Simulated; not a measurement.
# Where Ba sits on Au(111)

Ba atoms on one face of an Au(111) slab of five planes, one for each atom of the outermost plane. The atoms were relaxed with PBE. Deeper planes are drawn paler.

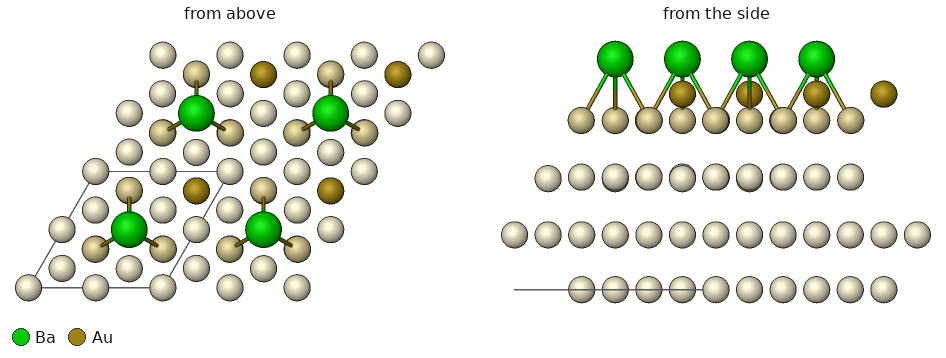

Each Ba sits in a hollow between three atoms, 1.51 Å above the outermost plane of Au, with Ba–Au distances of 3.13 Å. No atom of the second plane lies below it, which makes it the fcc hollow. Whether another site would be lower in energy isn't told by this run.

Cost of the run (relaxation of atoms and DOS, PBE, BaAu16, 17 atoms, k-mesh 6×6×1, cutoff 420 eV): 5.1 min of wall time on 4 threads of Arm Neoverse V2, shared host.
